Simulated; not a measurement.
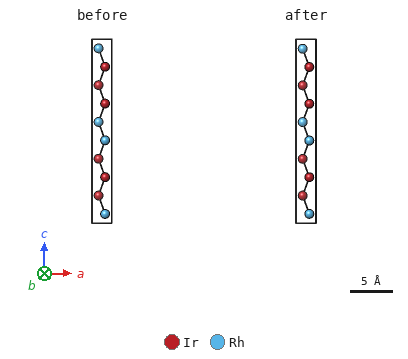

The structure of crystalline Ir3Rh2 (a generated structure, set up in P6_3/mmc) (coarse preliminary run) before (left) and after (right) a relaxation, at one scale.

Style: ball-and-stick. Shown: the cell of the calculation, along the b axis.

Computed with DFT PBE, scalar-relativistic, plane waves, PAW. Set-up: plane-wave cutoff 420 eV; k-point mesh 6 × 6 × 1; occupations gaussian; smearing width 0.1 eV; no spin polarisation; cell and atoms relaxed; force threshold 0.04 eV/Å; at most 70 steps.

Q: What changed between the two?

A: After 2 accepted moves (4 points after the start) the energy has fallen by 19.1 meV per atom. The largest force component goes from 0.12 to 0.019 eV/Å. The pressure goes from 10.79 to −0.18 GPa. The line search rejected the trial step at point 1 of the run, counted from 0. The SCF was repeated once at an unchanged geometry on a basis and grid sized afresh for the cell, which shifted the energy by 0.2 meV per atom at most. The largest moves relative to the cell, 0.008 Å, are those of Rh atoms. Ir stays in place. The volume changes by +3.4 %, with a = b 2.710 → 2.758 Å (+1.8 %), c 21.936 → 21.902 Å (−0.2 %). Near-neighbour distances that change, for instance: Rh–Rh 2.710 → 2.758 Å, Ir–Ir 2.710 → 2.758 Å, Rh–Rh 2.695 → 2.721 Å, Ir–Ir 2.695 → 2.708 Å. The space group stays P6_3/mmc (No. 194). The run took 30 s on 1 thread of Arm Neoverse V2, with other jobs on the host, peak memory 0.45 GiB.

Limits of the set-up: the k-point mesh may be coarse for a cell with partly filled bands.
